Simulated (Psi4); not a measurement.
# HSE06/cc-pVDZ run of C3H8S2 (methyl ethyl disulfide)

Aim: the vertical ionisation energy of C3H8S2 (methyl ethyl disulfide) at HSE06/cc-pVDZ, from 2 runs. 

Program for the calculation: Psi4 1.11.

2 further runs of the same task are left out: 2 set aside as unsound or not needed.

### 1 The molecule

C3H8S2: 13 atoms, total charge 0, spin state singlet. As SMILES, `CCSSC`. The shape is that of a PBE0-D4/def2-TZVP optimisation. This is one conformer, not always the lowest.

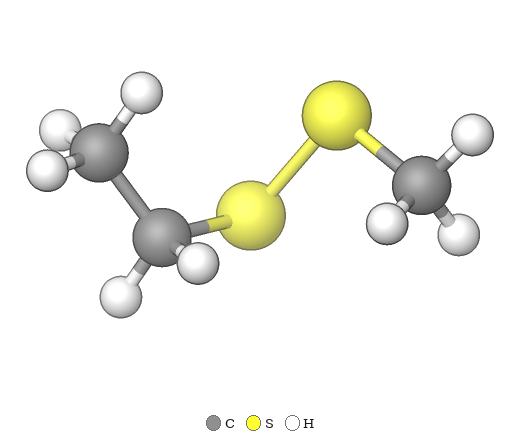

The structure, seen from a chosen angle (carbon grey, sulfur yellow, hydrogen white).

### 2 The energy at HSE06/cc-pVDZ

File job.py:

```python
import psi4

psi4.set_memory('1600 MB')
psi4.set_num_threads(1)
psi4.core.set_output_file('psi4.out', False)

molecule = psi4.geometry("""
C     -0.754600    -1.111400     1.596000
C      0.476600    -1.029400     0.722400
S      0.129800    -1.112800    -1.058200
S     -0.933400     0.575000    -1.424800
C      0.348000     1.811000    -1.723300
H     -1.434300    -0.285200     1.378000
H     -1.291200    -2.047100     1.428500
H     -0.479000    -1.054000     2.652700
H      1.143700    -1.881700     0.888600
H      1.055200    -0.124700     0.922000
H     -0.173100     2.734700    -1.985900
H      0.986200     1.506900    -2.551900
H      0.946500     1.983900    -0.829200
symmetry c1
no_reorient
no_com
""")

psi4.set_options({
    'reference': 'rks',
    'puream': True,
    'e_convergence': 1e-09,
    'd_convergence': 1e-08,
    'scf_type': 'pk',
    'dft_radial_points': 99,
    'dft_spherical_points': 590,
})

e_tot, wfn = psi4.energy("hse06/cc-pVDZ", return_wfn=True)
psi4.oeprop(wfn, "WIBERG_LOWDIN_INDICES", "MULLIKEN_CHARGES", "QUADRUPOLE")
print(f'hse06/cc-pVDZ energy: {e_tot:.10f} Eh')
```

Command:

```
$ python job.py
```

psi4.out (excerpt; [...] marks lines left out):

```text
[...]
  Running in c1 symmetry.
[...]
  Nuclear repulsion =  299.650437936266201
[...]
  Multiplicity = 1
[...]
  Nalpha       = 29
  Nbeta        = 29
[...]
    Number of basis functions: 118
[...]
   @RKS iter   1:  -914.76044933290791   -4.74007e-02   7.16492e-03 DIIS/ADIIS
[...]
   @RKS iter  12:  -915.14846858442957   -2.66027e-11   7.48548e-09 DIIS
[...]
    Orbital Energies [Eh]
    ---------------------
    Doubly Occupied:
       1A    -89.038260     2A    -89.035199     3A    -10.249669
       4A    -10.244648     5A    -10.213610     6A     -7.999903
       7A     -7.997062     8A     -5.936564     9A     -5.933761
      10A     -5.932032    11A     -5.929044    12A     -5.925199
      13A     -5.922419    14A     -0.838494    15A     -0.783172
      16A     -0.711180    17A     -0.641354    18A     -0.570007
      19A     -0.465977    20A     -0.444255    21A     -0.427506
      22A     -0.421227    23A     -0.405583    24A     -0.372969
      25A     -0.360193    26A     -0.337657    27A     -0.310874
      28A     -0.234536    29A     -0.227842
[...]
  @RKS Final Energy:  -915.14846858442957
   => Energetics <=
    Nuclear Repulsion Energy =            299.6504379362662007
    One-Electron Energy =               -1855.0934590472188574
    Two-Electron Energy =                 694.3845144827645299
    DFT Exchange-Correlation Energy =     -54.0899619562413605
    Empirical Dispersion Energy =           0.0000000000000000
    VV10 Nonlocal Energy =                  0.0000000000000000
    Total Energy =                       -915.1484685844295655
[...]
 Multipole Moments:
 ------------------------------------------------------------------------------------
     Multipole            Electronic (a.u.)      Nuclear  (a.u.)        Total (a.u.)
 ------------------------------------------------------------------------------------
 L = 1.  Multiply by 2.5417464519 to convert [e a0] to [Debye]
 Dipole X            :         22.5661091          -22.0788042            0.4873049
 Dipole Y            :         18.8485103          -18.4263415            0.4221688
 Dipole Z            :         65.2400474          -64.7318125            0.5082349
 Magnitude           :                                                    0.8209721
 L = 2.  Multiply by 1.3450342976 to convert [e a0^2] to [Debye ang]
 Quadrupole XX       :       -135.5367284           99.9510402          -35.5856882
 Quadrupole XY       :          3.0853728           -3.0879816           -0.0026088
[...]
  Mulliken Charges: (a.u.)
   Center  Symbol    Alpha    Beta     Spin     Total
       1     C     3.03201  3.03201  0.00000 -0.06403
       2     C     3.09168  3.09168  0.00000 -0.18337
       3     S     8.02883  8.02883  0.00000 -0.05767
       4     S     8.03606  8.03606  0.00000 -0.07213
       5     C     3.08565  3.08565  0.00000 -0.17131
       6     H     0.47003  0.47003  0.00000  0.05994
       7     H     0.47346  0.47346  0.00000  0.05307
       8     H     0.47754  0.47754  0.00000  0.04492
       9     H     0.46187  0.46187  0.00000  0.07626
      10     H     0.46461  0.46461  0.00000  0.07078
      11     H     0.46004  0.46004  0.00000  0.07992
[...]
```

Standard output:

```text
hse06/cc-pVDZ energy: -915.1484685844 Eh
```

Run time: 98 s. Hardware: 1 thread of Intel Xeon Platinum 8488C (Sapphire Rapids), shared host; peak memory 1 GiB.

### 3 The doublet cation: energy and gradient at UHSE06/cc-pVDZ

File job.json:

```json
{
  "schema_name": "qcschema_input",
  "schema_version": 1,
  "molecule": {
    "schema_name": "qcschema_molecule",
    "schema_version": 2,
    "symbols": ["C", "C", "S", "S", "C", "H", "H", "H", "H", "H", "H", "H", "H"],
    "geometry": [-1.42598733, -2.10024161, 3.01600289, 0.90064347, -1.94528407, 1.36513815, 0.24528645, -2.10288723, -1.99970819, -1.76387036, 1.08659252, -2.69248178, 0.65762469, 3.42229401, -3.25656503, -2.71043418, -0.53894989, 2.6040426, -2.44001437, -3.86845835, 2.69947377, -0.90517881, -1.99177134, 5.01287649, 2.16127977, -3.55589765, 1.67921063, 1.99403901, -0.23564885, 1.74232749, -0.32711159, 5.16783403, -3.75280711, 1.8636479, 2.8476283, -4.8223921, 1.78862578, 3.74902766, -1.5669609],
    "molecular_charge": 1,
    "molecular_multiplicity": 2,
    "fix_symmetry": "c1"
  },
  "driver": "gradient",
  "model": {
    "method": "hse06",
    "basis": "cc-pVDZ"
  },
  "keywords": {
    "reference": "uks",
    "puream": true,
    "e_convergence": 1e-09,
    "d_convergence": 1e-08,
    "scf_type": "pk",
    "dft_radial_points": 99,
    "dft_spherical_points": 590,
    "maxiter": 200,
    "scf_properties": ["LOWDIN_CHARGES", "QUADRUPOLE", "DIPOLE"]
  }
}
```

Command:

```
$ psi4 --qcschema job.json -n 1 --memory 1600MB
```

stdout (excerpt; [...] marks lines left out):

```text
[...]
  Running in c1 symmetry.
[...]
  Nuclear repulsion =  299.650438285606810
[...]
  Multiplicity = 2
[...]
  Nalpha       = 29
  Nbeta        = 28
[...]
    Number of basis functions: 118
[...]
   @UKS iter   1:  -914.45315517624147    2.59894e-01   7.04430e-03 DIIS/ADIIS
[...]
   @UKS iter  19:  -914.83005784632849    7.38964e-12   3.97302e-09 DIIS
[...]
   @S^2 Observed:                7.547170495E-01
[...]
  @UKS Final Energy:  -914.83005784632849
   => Energetics <=
    Nuclear Repulsion Energy =            299.6504382856068105
    One-Electron Energy =               -1841.9963103106042581
    Two-Electron Energy =                 681.3366791886331839
    DFT Exchange-Correlation Energy =     -53.8208650099643791
    Empirical Dispersion Energy =           0.0000000000000000
    VV10 Nonlocal Energy =                  0.0000000000000000
    Total Energy =                       -914.8300578463284864
[...]
  -Total Gradient:
     Atom            X                  Y                   Z
    ------   -----------------  -----------------  -----------------
       1        0.008893058243     0.001347110934     0.010924467817
       2       -0.017857012801    -0.007508785344    -0.009191340813
       3        0.017600722556     0.013587182613    -0.005454057835
       4       -0.001166279880    -0.000073334544     0.022350538042
       5        0.000059711235    -0.008003619122    -0.014932837598
       6        0.003971489465    -0.004400970228    -0.000999148819
       7        0.003334180567     0.004696758159    -0.000709183575
       8       -0.005956494999     0.000335822137    -0.003187527360
       9       -0.004311795894     0.004371835019     0.002220558168
      10       -0.004301774067    -0.005228433334    -0.001520707601
      11        0.005261688382    -0.003458588036     0.000249517879
      12       -0.000491382079     0.006556700384     0.005602747706
[...]
```

It took 4.3 min on 1 thread of Intel Xeon Platinum 8488C (Sapphire Rapids), shared host; peak memory 1 GiB.

### 4 Outcome

Level: HSE06/cc-pVDZ.

```
                                          quantity          value
                      singlet C3H8S2: total energy  -915.14847 Eh
                     singlet C3H8S2: dipole moment         2.09 D
                       singlet C3H8S2: HOMO energy       -6.20 eV
                       singlet C3H8S2: LUMO energy       -0.23 eV
                     singlet C3H8S2: HOMO–LUMO gap        5.97 eV
                      doublet cation: total energy  -914.83006 Eh
doublet cation: HOMO energy (highest over α and β)      -12.24 eV
 doublet cation: LUMO energy (lowest over α and β)      -11.11 eV
                              doublet cation: ⟨S²⟩          0.755
          doublet cation: largest force on an atom     1.177 eV/Å
vertical ionisation energy (to the doublet cation)       8.664 eV
```

The vertical ionisation energy comes to 8.66 eV (836 kJ/mol). The negative HOMO energy of the first species, 6.20 eV, lies 2.46 eV below that difference.
